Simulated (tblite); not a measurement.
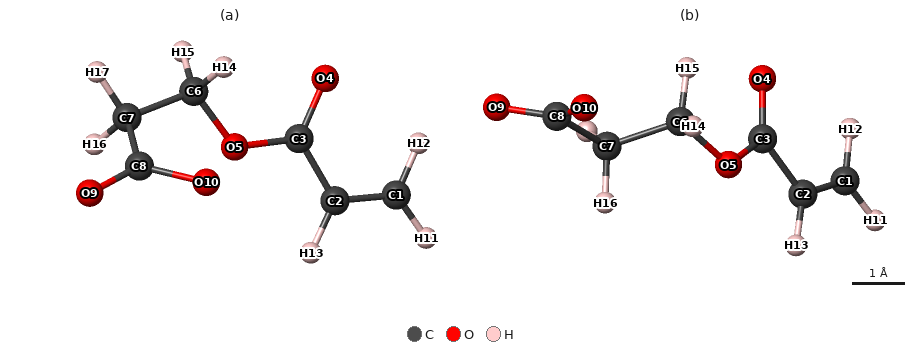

The structure of C6H7O4 (charge −1) before (left) and after (right) a relaxation, at one scale.

The picture is a ball-and-stick view, seen at a tilt.

Level of theory: tblite, GFN2-xTB geometry optimisation, gas phase. 

**Describe what moved and what it gained.**

The largest move after the best rigid fit is that of O10, 2.24 Å. By element the largest moves are O 2.24 Å, H 1.88 Å, C 1.27 Å. Near-neighbour distances that change, for instance: C8–O10 1.395 → 1.232 Å, C7–C8 1.494 → 1.612 Å, C3–O5 1.390 → 1.325 Å, C3–O4 1.275 → 1.214 Å. Bond angles that change, for instance: O9–C8–O10 117.9° → 130.8°, C2–C3–O5 117.6° → 110.1°, C7–C8–O9 120.9° → 114.0°. Among other motions, groups turn about C6–C7 by about 100°, O5–C6 by about 65°, C7–C8 by about 35°. Over 196 geometry steps the energy falls by 132.9 kJ/mol.

The GFN2-xTB geometry optimisation behind this (17 atoms in its input) took 2.6 s of wall time on one thread of Intel Xeon Platinum 8259CL, with a peak memory of 0.18 GiB. The host was shared, so the time is rough.
